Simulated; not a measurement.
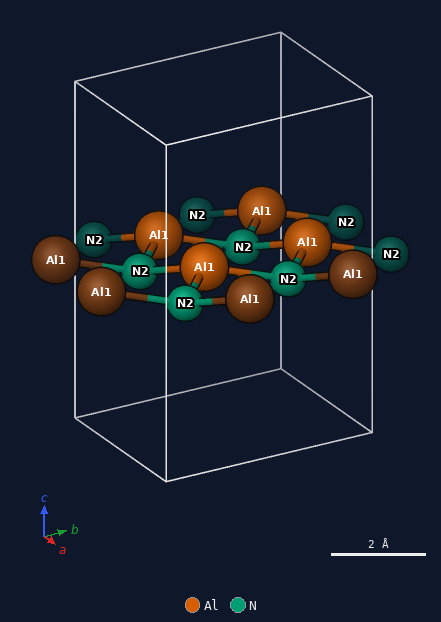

**Figure 1.** The structure as given in the input (ball-and-stick view of the 2 × 2 repeat of the cell, with the vacuum cut short, seen slightly off an axis; neighbours outside the cell are drawn fainter; atoms are numbered from 1 in the order of the input).

# Run report: AlN, geometry relaxation (part 1 of 2)

AlN (slab, 2 atoms in the cell), computed with DFT LDA, scalar-relativistic, plane waves, PAW, PAW set soft_1, no spin polarisation.

Figures and captions count atoms from 1; the log counts them from 0 in places.

Output:
```
Warning: [file] the record states the generating functional pbe (its physics header spells it `PBE`), which answers neither for hamiltonian.xc's functional nor for the lda family's — results may be inconsistent (PPs are generated against a specific XC)
Warning: [file] the record states the generating functional pbe (its physics header spells it `PBE`), which answers neither for hamiltonian.xc's functional nor for the lda family's — results may be inconsistent (PPs are generated against a specific XC)
Engine: dft, aarch64-unknown-linux-gnu
Pseudopotentials: kind: paw
Pseudopotential: Al, paw, valence charge 3, recommended cutoff 420 eV (normal), [file]
Pseudopotential: N, paw, valence charge 5, recommended cutoff 420 eV (normal), [file]
Functional definition: SPW92
  exchange = slater_x
  correlation = pw_c
Crystal: 2 atoms, lattice volume = 257.444 Å³
Basis set: ecut = 420 eV, 5133 PW (Γ)
Bands: 8, of which v1, the nominal top of the filled ones, is band 4 counted from 1 (3 counted from 0)
Symmetry: 6 space group operations
Space group: P3m1 (ITA 156), of the structure as read, at distance tolerance 6.4e-5 Å
k-points: 12 of 81 (time reversal used)
Non-local potential: Al, projectors of the file, l = 0: 2, l = 1: 2, l = 2: 1
Non-local potential: N, projectors of the file, l = 0: 2, l = 1: 2, l = 2: 1
PAW form: soft (Blöchl's): semilocal exchange-correlation on the pseudo side does not see the compensation charge
PAW frozen core: Al, regenerated for the run's functional, and the local potential with it (the file was generated under x = pbe(κ = 0.804, μ = 0.2195149727645171), c = pbe(β = 0.06672455060314922))
PAW frozen core: N, regenerated for the run's functional, and the local potential with it (the file was generated under x = pbe(κ = 0.804, μ = 0.2195149727645171), c = pbe(β = 0.06672455060314922))
PAW one-centre angular grid: Al, 110 points (default); XC on 64 Gauss nodes
PAW one-centre angular grid: N, 110 points (default); XC on 64 Gauss nodes
Initial density: superposition of atomic densities (neutral atoms: chi_scale 0, normalization atom)
Initial wavefunctions: pseudopotential atomic-orbital guess
Functional: x = slater, c = lda
SCF iter   1: F=—  HF=-891.105081 eV  |F-HF|=—  |Δ(HF+E_count)|=         —  Δρ=5.37e-2  dr2=1.27e1  ethr=3.10e-3  ⟨swp⟩=9.5  Hψ=1156  notcnv=0
preconditioner: auto → none  [insulator: Δε(μ)=4.630 eV  Ē_g=13.756 eV  σ=0.100 eV  W_gap=1.00  n_scr=12 (ndim 8)  ℏωp=6.5 eV  f_vac=0.782  D(μ)=0.00/eV (n_scr^D=0)  ε∞_Penn≈1.2]
SCF iter   2: F=—  HF=-891.221405 eV  |F-HF|=—  |Δ(HF+E_count)|=   1.16e-1  Δρ=6.56e-2  dr2=2.44e1  ethr=3.10e-3  ⟨swp⟩=6.7  Hψ=496  notcnv=0
preconditioner: auto → LDOS  [metal: Δε(μ)=0.100 eV  Ē_g=7.875 eV  σ=0.100 eV  W_gap=0.45  n_scr=12 (ndim 8)  ℏωp=6.5 eV  f_vac=0.802  D(μ)=0.48/eV (n_scr^D=4)  β→1.0]
SCF iter   3: F=—  HF=-887.863480 eV  |F-HF|=—  |Δ(HF+E_count)|=    3.36e0  Δρ=1.26e-2  dr2=2.64e-1  ethr=3.10e-3  ⟨swp⟩=4.4  Hψ=401  notcnv=0
SCF iter   4: F=—  HF=-887.781127 eV  |F-HF|=—  |Δ(HF+E_count)|=   8.24e-2  Δρ=3.15e-3  dr2=3.14e-2  ethr=3.10e-3  ⟨swp⟩=3.6  Hψ=291  notcnv=0
SCF iter   5: F=—  HF=-887.773244 eV  |F-HF|=—  |Δ(HF+E_count)|=   7.88e-3  Δρ=1.16e-3  dr2=8.72e-3  ethr=3.92e-4  ⟨swp⟩=2.9  Hψ=197  notcnv=0
SCF iter   6: F=—  HF=-887.772556 eV  |F-HF|=—  |Δ(HF+E_count)|=   6.88e-4  Δρ=5.70e-4  dr2=5.29e-3  ethr=1.09e-4  ⟨swp⟩=1.7  Hψ=120  notcnv=0
SCF iter   7: F=—  HF=-887.771682 eV  |F-HF|=—  |Δ(HF+E_count)|=   8.74e-4  Δρ=1.67e-4  dr2=1.40e-4  ethr=6.61e-5  ⟨swp⟩=2.9  Hψ=169  notcnv=0
SCF iter   8: F=—  HF=-887.771657 eV  |F-HF|=—  |Δ(HF+E_count)|=   2.46e-5  Δρ=3.32e-5  dr2=2.15e-5  ethr=1.75e-6  ⟨swp⟩=2.5  Hψ=183  notcnv=0
SCF iter   9: F=—  HF=-887.771657 eV  |F-HF|=—  |Δ(HF+E_count)|=   3.35e-7  Δρ=1.41e-5  dr2=1.73e-6  ethr=2.69e-7  ⟨swp⟩=2.2  Hψ=128  notcnv=0
SCF iter  10: F=—  HF=-887.771657 eV  |F-HF|=—  |Δ(HF+E_count)|=   4.90e-8  Δρ=7.23e-6  dr2=5.17e-7  ethr=2.17e-8  ⟨swp⟩=1.9  Hψ=123  notcnv=0
iter 11 did not close the SCF: its close was put off until two iterations running show no level that it waits for move by more than its bar (scf_convergence_deferred on its scf_iter line)
SCF iter  11: F=-887.771656 eV  HF=-887.771657 eV  |F-HF|=6.67e-9  |Δ(HF+E_count)|=   5.28e-8  Δρ=1.47e-6  dr2=1.57e-8  ethr=1.25e-9  ⟨swp⟩=10.0  Hψ=1063  notcnv=0
SCF iter  12: F=-887.771657 eV  HF=-887.771657 eV  |F-HF|=7.11e-10  |Δ(HF+E_count)|=  2.32e-10  Δρ=4.82e-7  dr2=1.03e-9  ethr=1.96e-10  ⟨swp⟩=3.7  Hψ=434  notcnv=0
SCF 1 converged in 12 iterations: F = -887.771657 eV  dr2 = 1.03e-9
  greatest PAW one-centre occupation: 0.787 electrons in one spin orbital (limit 2), on the N atom at site 1 (counted from 0), in its partial waves of l = 0
relax step   1: F+E_penalty+E_count = -887.77165650 eV  Δ(F+E_penalty+E_count) = +0.000e0 eV  max|allowed force component| = 2.596e0 eV/Å  Δτ_max = 0.0000 Å  P = -9.111 N/m  Ω = 257.444 Å³  fix = [c, alpha, beta]  reactions: c -0.000 N/m  (12 SCF iters, dr2 threshold 1.00e-7 eV, accepted)
Crystal: 2 atoms, lattice volume = 255.642 Å³
Basis set: ecut = 420 eV, 5109 PW (Γ)
Initial density: handed on by an earlier stage of this run
Initial wavefunctions: those handed on with the density
SCF iter   1: F=—  HF=-888.429627 eV  |F-HF|=—  |Δ(HF+E_count)|=         —  Δρ=8.79e-3  dr2=4.56e-1  ethr=3.10e-3  ⟨swp⟩=7.2  Hψ=934  notcnv=0
preconditioner: auto → none  [insulator: Δε(μ)=2.568 eV  Ē_g=11.091 eV  σ=0.100 eV  W_gap=1.00  n_scr=12 (ndim 8)  ℏωp=6.6 eV  f_vac=0.814  D(μ)=0.00/eV (n_scr^D=0)  ε∞_Penn≈1.4]
SCF iter   2: F=—  HF=-888.334865 eV  |F-HF|=—  |Δ(HF+E_count)|=   9.48e-2  Δρ=5.15e-3  dr2=1.55e-1  ethr=3.10e-3  ⟨swp⟩=3.8  Hψ=330  notcnv=0
SCF iter   3: F=—  HF=-888.295041 eV  |F-HF|=—  |Δ(HF+E_count)|=   3.98e-2  Δρ=1.18e-3  dr2=1.82e-3  ethr=1.94e-3  ⟨swp⟩=3.2  Hψ=360  notcnv=0
SCF iter   4: F=—  HF=-888.295073 eV  |F-HF|=—  |Δ(HF+E_count)|=   3.24e-5  Δρ=2.02e-4  dr2=1.45e-4  ethr=2.27e-5  ⟨swp⟩=3.0  Hψ=186  notcnv=0
SCF iter   5: F=—  HF=-888.295068 eV  |F-HF|=—  |Δ(HF+E_count)|=   4.98e-6  Δρ=9.81e-5  dr2=3.20e-5  ethr=1.81e-6  ⟨swp⟩=2.8  Hψ=144  notcnv=0
SCF iter   6: F=—  HF=-888.295062 eV  |F-HF|=—  |Δ(HF+E_count)|=   5.92e-6  Δρ=4.30e-5  dr2=3.89e-6  ethr=4.00e-7  ⟨swp⟩=2.6  Hψ=152  notcnv=0
iter 7 did not close the SCF: its close was put off until two iterations running show no level that it waits for move by more than its bar (scf_convergence_deferred on its scf_iter line)
SCF iter   7: F=-888.295062 eV  HF=-888.295062 eV  |F-HF|=4.60e-8  |Δ(HF+E_count)|=   4.34e-7  Δρ=9.99e-6  dr2=1.53e-7  ethr=2.50e-9  ⟨swp⟩=9.6  Hψ=783  notcnv=0
SCF iter   8: F=-888.295062 eV  HF=-888.295062 eV  |F-HF|=4.37e-9  |Δ(HF+E_count)|=   1.41e-8  Δρ=1.27e-6  dr2=6.44e-9  ethr=1.92e-9  ⟨swp⟩=2.4  Hψ=347  notcnv=0
SCF 2 converged in 8 iterations: F = -888.295062 eV  dr2 = 6.44e-9
  greatest PAW one-centre occupation: 0.778 electrons in one spin orbital (limit 2), on the N atom at site 1 (counted from 0), in its partial waves of l = 0
relax step   2: F+E_penalty+E_count = -888.29506192 eV  Δ(F+E_penalty+E_count) = -5.234e-1 eV  max|allowed force component| = 4.783e-1 eV/Å  Δτ_max = 0.1574 Å  P = -8.587 N/m  Ω = 255.642 Å³  energy of the carried Pulay correction = +3.413e-4 eV  fix = [c, alpha, beta]  reactions: c -0.000 N/m  (8 SCF iters, dr2 threshold 2.00e-7 eV, accepted)
Crystal: 2 atoms, lattice volume = 237.308 Å³
Basis set: ecut = 420 eV, 4593 PW (Γ)
SCF iter   1: F=—  HF=-888.627708 eV  |F-HF|=—  |Δ(HF+E_count)|=         —  Δρ=8.58e-3  dr2=2.56e-1  ethr=3.10e-3  ⟨swp⟩=5.9  Hψ=712  notcnv=0
preconditioner: auto → none  [insulator: Δε(μ)=3.274 eV  Ē_g=11.934 eV  σ=0.100 eV  W_gap=1.00  n_scr=12 (ndim 8)  ℏωp=6.8 eV  f_vac=0.814  D(μ)=0.00/eV (n_scr^D=0)  ε∞_Penn≈1.3]
SCF iter   2: F=—  HF=-888.577491 eV  |F-HF|=—  |Δ(HF+E_count)|=   5.02e-2  Δρ=6.53e-3  dr2=1.01e-1  ethr=3.10e-3  ⟨swp⟩=3.2  Hψ=303  notcnv=0
SCF iter   3: F=—  HF=-888.551503 eV  |F-HF|=—  |Δ(HF+E_count)|=   2.60e-2  Δρ=1.08e-3  dr2=2.17e-3  ethr=1.27e-3  ⟨swp⟩=3.4  Hψ=253  notcnv=0
SCF iter   4: F=—  HF=-888.550390 eV  |F-HF|=—  |Δ(HF+E_count)|=   1.11e-3  Δρ=1.62e-4  dr2=3.65e-4  ethr=2.72e-5  ⟨swp⟩=2.6  Hψ=188  notcnv=0
SCF iter   5: F=—  HF=-888.550300 eV  |F-HF|=—  |Δ(HF+E_count)|=   9.07e-5  Δρ=6.79e-5  dr2=1.56e-5  ethr=4.56e-6  ⟨swp⟩=2.8  Hψ=139  notcnv=0
SCF iter   6: F=—  HF=-888.550294 eV  |F-HF|=—  |Δ(HF+E_count)|=   5.57e-6  Δρ=2.26e-5  dr2=1.60e-6  ethr=1.95e-7  ⟨swp⟩=2.7  Hψ=171  notcnv=0
iter 7 did not close the SCF: its close was put off until two iterations running show no level that it waits for move by more than its bar (scf_convergence_deferred on its scf_iter line)
SCF iter   7: F=-888.550293 eV  HF=-888.550294 eV  |F-HF|=5.12e-8  |Δ(HF+E_count)|=   4.71e-7  Δρ=5.12e-6  dr2=1.21e-7  ethr=2.50e-9  ⟨swp⟩=11.7  Hψ=737  notcnv=0
SCF iter   8: F=-888.550293 eV  HF=-888.550293 eV  |F-HF|=1.11e-9  |Δ(HF+E_count)|=   2.29e-8  Δρ=4.56e-7  dr2=8.57e-10  ethr=1.52e-9  ⟨swp⟩=2.9  Hψ=414  notcnv=0
SCF 3 converged in 8 iterations: F = -888.550293 eV  dr2 = 8.57e-10
  greatest PAW one-centre occupation: 0.784 electrons in one spin orbital (limit 2), on the N atom at site 1 (counted from 0), in its partial waves of l = 0
relax step   3: F+E_penalty+E_count = -888.55029350 eV  Δ(F+E_penalty+E_count) = -2.552e-1 eV  max|allowed force component| = 4.800e-2 eV/Å  Δτ_max = 0.0382 Å  P = -2.467 N/m  Ω = 237.308 Å³  energy of the carried Pulay correction = +3.955e-3 eV  fix = [c, alpha, beta]  reactions: c -0.000 N/m  (8 SCF iters, dr2 threshold 2.00e-7 eV, accepted)
Crystal: 2 atoms, lattice volume = 230.497 Å³
Basis set: ecut = 420 eV, 4461 PW (Γ)
iter 1 solved again at ethr=4.75e-4 eV; its pass at ethr=3.10e-3 eV (dr2=3.80e-2 eV) is discarded
SCF iter   1: F=—  HF=-888.578614 eV  |F-HF|=—  |Δ(HF+E_count)|=         —  Δρ=3.54e-3  dr2=3.92e-2  ethr=4.75e-4  ⟨swp⟩=1.2  Hψ=800  notcnv=0
preconditioner: auto → none  [insulator: Δε(μ)=3.192 eV  Ē_g=11.816 eV  σ=0.100 eV  W_gap=1.00  n_scr=12 (ndim 8)  ℏωp=6.9 eV  f_vac=0.818  D(μ)=0.00/eV (n_scr^D=0)  ε∞_Penn≈1.3]
SCF iter   2: F=—  HF=-888.570384 eV  |F-HF|=—  |Δ(HF+E_count)|=   8.23e-3  Δρ=2.55e-3  dr2=1.33e-2  ethr=4.75e-4  ⟨swp⟩=3.4  Hψ=264  notcnv=0
SCF iter   3: F=—  HF=-888.566788 eV  |F-HF|=—  |Δ(HF+E_count)|=   3.60e-3  Δρ=4.16e-4  dr2=2.75e-4  ethr=1.66e-4  ⟨swp⟩=2.2  Hψ=160  notcnv=0
SCF iter   4: F=—  HF=-888.566594 eV  |F-HF|=—  |Δ(HF+E_count)|=   1.94e-4  Δρ=4.10e-5  dr2=4.39e-6  ethr=3.43e-6  ⟨swp⟩=3.0  Hψ=177  notcnv=0
SCF iter   5: F=—  HF=-888.566596 eV  |F-HF|=—  |Δ(HF+E_count)|=   2.16e-6  Δρ=1.57e-5  dr2=5.23e-6  ethr=5.49e-8  ⟨swp⟩=2.9  Hψ=167  notcnv=0
SCF iter   6: F=-888.566595 eV  HF=-888.566595 eV  |F-HF|=1.48e-7  |Δ(HF+E_count)|=   1.30e-6  Δρ=7.50e-6  dr2=1.81e-7  ethr=2.50e-9  ⟨swp⟩=9.1  Hψ=754  notcnv=0
SCF 4 converged in 6 iterations: F = -888.566595 eV  dr2 = 1.81e-7
relax step   4: F+E_penalty+E_count = -888.56659481 eV  Δ(F+E_penalty+E_count) = -1.630e-2 eV  max|allowed force component| = 6.316e-3 eV/Å  Δτ_max = 0.0032 Å  P = +0.612 N/m  Ω = 230.497 Å³  energy of the carried Pulay correction = +5.366e-3 eV  fix = [c, alpha, beta]  reactions: c +0.000 N/m  (6 SCF iters, dr2 threshold 2.00e-7 eV, accepted)
Crystal: 2 atoms, lattice volume = 231.741 Å³
Basis set: ecut = 420 eV, 4485 PW (Γ)
iter 1 solved again at ethr=1.76e-5 eV; its pass at ethr=3.10e-3 eV (dr2=1.41e-3 eV) is discarded
SCF iter   1: F=—  HF=-888.567612 eV  |F-HF|=—  |Δ(HF+E_count)|=         —  Δρ=6.62e-4  dr2=1.38e-3  ethr=1.76e-5  ⟨swp⟩=1.0  Hψ=699  notcnv=0
preconditioner: auto → none  [insulator: Δε(μ)=2.978 eV  Ē_g=11.537 eV  σ=0.100 eV  W_gap=1.00  n_scr=12 (ndim 8)  ℏωp=6.9 eV  f_vac=0.820  D(μ)=0.00/eV (n_scr^D=0)  ε∞_Penn≈1.4]
SCF iter   2: F=—  HF=-888.567342 eV  |F-HF|=—  |Δ(HF+E_count)|=   2.69e-4  Δρ=4.99e-4  dr2=5.11e-4  ethr=1.72e-5  ⟨swp⟩=2.0  Hψ=144  notcnv=0
SCF iter   3: F=—  HF=-888.567205 eV  |F-HF|=—  |Δ(HF+E_count)|=   1.37e-4  Δρ=8.03e-5  dr2=1.11e-5  ethr=6.38e-6  ⟨swp⟩=3.2  Hψ=170  notcnv=0
SCF iter   4: F=—  HF=-888.567199 eV  |F-HF|=—  |Δ(HF+E_count)|=   5.23e-6  Δρ=1.53e-5  dr2=4.50e-7  ethr=1.39e-7  ⟨swp⟩=2.6  Hψ=160  notcnv=0
SCF iter   5: F=-888.567199 eV  HF=-888.567199 eV  |F-HF|=6.71e-8  |Δ(HF+E_count)|=   1.31e-7  Δρ=2.45e-6  dr2=7.61e-8  ethr=2.50e-9  ⟨swp⟩=9.8  Hψ=679  notcnv=0
SCF 5 converged in 5 iterations: F = -888.567199 eV  dr2 = 7.61e-8
  greatest PAW one-centre occupation: 0.786 electrons in one spin orbital (limit 2), on the N atom at site 1 (counted from 0), in its partial waves of l = 0
relax step   5: F+E_penalty+E_count = -888.56719928 eV  Δ(F+E_penalty+E_count) = -6.045e-4 eV  max|allowed force component| = 2.140e-4 eV/Å  Δτ_max = 0.0005 Å  P = +0.012 N/m  Ω = 231.741 Å³  energy of the carried Pulay correction = +5.105e-3 eV  fix = [c, alpha, beta]  reactions: c +0.000 N/m  (5 SCF iters, dr2 threshold 2.00e-7 eV, accepted)
Crystal: 2 atoms, lattice volume = 231.766 Å³
iter 1 solved again at ethr=9.81e-9 eV; its pass at ethr=3.10e-3 eV (dr2=7.85e-7 eV) is discarded
SCF iter   1: F=—  HF=-888.567195 eV  |F-HF|=—  |Δ(HF+E_count)|=         —  Δρ=1.47e-5  dr2=7.80e-7  ethr=9.81e-9  ⟨swp⟩=1.1  Hψ=700  notcnv=0
preconditioner: auto → none  [insulator: Δε(μ)=3.007 eV  Ē_g=11.577 eV  σ=0.100 eV  W_gap=1.00  n_scr=12 (ndim 8)  ℏωp=6.9 eV  f_vac=0.820  D(μ)=0.00/eV (n_scr^D=0)  ε∞_Penn≈1.4]
SCF iter   2: F=—  HF=-888.567195 eV  |F-HF|=—  |Δ(HF+E_count)|=   1.43e-7  Δρ=1.13e-5  dr2=3.13e-7  ethr=9.75e-9  ⟨swp⟩=2.0  Hψ=144  notcnv=0
SCF iter   3: F=—  HF=-888.567195 eV  |F-HF|=—  |Δ(HF+E_count)|=   8.28e-8  Δρ=1.95e-6  dr2=5.87e-9  ethr=3.91e-9  ⟨swp⟩=3.5  Hψ=173  notcnv=0
SCF iter   4: F=—  HF=-888.567195 eV  |F-HF|=—  |Δ(HF+E_count)|=   3.19e-9  Δρ=2.52e-7  dr2=6.90e-10  ethr=7.34e-11  ⟨swp⟩=2.4  Hψ=154  notcnv=0
SCF iter   5: F=—  HF=-888.567195 eV  |F-HF|=—  |Δ(HF+E_count)|=  1.58e-10  Δρ=1.57e-7  dr2=8.23e-11  ethr=8.62e-12  ⟨swp⟩=2.8  Hψ=157  notcnv=0
SCF iter   6: F=—  HF=-888.567195 eV  |F-HF|=—  |Δ(HF+E_count)|=  1.21e-11  Δρ=6.00e-8  dr2=9.11e-12  ethr=1.03e-12  ⟨swp⟩=2.6  Hψ=148  notcnv=0
SCF iter   7: F=-888.567195 eV  HF=-888.567195 eV  |F-HF|=4.43e-12  |Δ(HF+E_count)|=  6.82e-13  Δρ=8.90e-9  dr2=1.55e-13  ethr=1.00e-12  ⟨swp⟩=7.9  Hψ=570  notcnv=0
SCF 6 converged in 7 iterations: F = -888.567195 eV  dr2 = 1.55e-13
relax step   6: F+E_penalty+E_count = -888.56719452 eV  Δ(F+E_penalty+E_count) = +4.759e-6 eV  max|allowed force component| = 3.289e-4 eV/Å  Δτ_max = 0.0000 Å  P = -0.000 N/m  Ω = 231.766 Å³  energy of the carried Pulay correction = +5.100e-3 eV  fix = [c, alpha, beta]  reactions: c -0.000 N/m  (7 SCF iters, accepted)
Initial wavefunctions: pseudopotential atomic-orbital guess (no wavefunctions were taken with the density)
iter 1 solved again at ethr=3.86e-7 eV; its pass at ethr=3.10e-3 eV (dr2=3.09e-5 eV) is discarded
SCF iter   1: F=—  HF=-888.564623 eV  |F-HF|=—  |Δ(HF+E_count)|=         —  Δρ=1.17e-4  dr2=4.06e-6  ethr=3.86e-7  ⟨swp⟩=4.6  Hψ=1398  notcnv=0
preconditioner: auto → none  [insulator: Δε(μ)=3.008 eV  Ē_g=11.577 eV  σ=0.100 eV  W_gap=1.00  n_scr=12 (ndim 8)  ℏωp=6.9 eV  f_vac=0.820  D(μ)=0.00/eV (n_scr^D=0)  ε∞_Penn≈1.4]
SCF iter   2: F=—  HF=-888.564624 eV  |F-HF|=—  |Δ(HF+E_count)|=   1.34e-6  Δρ=5.80e-5  dr2=1.53e-6  ethr=5.07e-8  ⟨swp⟩=2.4  Hψ=147  notcnv=0
SCF iter   3: F=—  HF=-888.564624 eV  |F-HF|=—  |Δ(HF+E_count)|=   3.60e-7  Δρ=2.60e-5  dr2=4.59e-7  ethr=1.91e-8  ⟨swp⟩=2.6  Hψ=154  notcnv=0
SCF iter   4: F=—  HF=-888.564640 eV  |F-HF|=—  |Δ(HF+E_count)|=   1.61e-5  Δρ=1.70e-6  dr2=1.66e-9  ethr=5.73e-9  ⟨swp⟩=2.5  Hψ=162  notcnv=0
SCF iter   5: F=—  HF=-888.564640 eV  |F-HF|=—  |Δ(HF+E_count)|=  1.58e-10  Δρ=1.22e-7  dr2=1.78e-11  ethr=2.07e-11  ⟨swp⟩=2.8  Hψ=163  notcnv=0
SCF iter   6: F=-888.564640 eV  HF=-888.564640 eV  |F-HF|=2.05e-12  |Δ(HF+E_count)|=  2.21e-11  Δρ=1.74e-8  dr2=5.52e-13  ethr=1.00e-12  ⟨swp⟩=11.1  Hψ=661  notcnv=0
SCF 7 converged in 6 iterations: F = -888.564640 eV  dr2 = 5.52e-13
```

Timing: the LDA cell relaxation behind this (2 atoms in its input) took 31 s on one thread of Arm Neoverse V1, with a peak memory of 0.37 GiB. Launch command: `dft run input.yaml --threads 1 --pin off --max-ram 3072MiB --backend cpu --events-out ev --progress --plain --runs-dir out`. The host was shared with other jobs. The program was a development build.
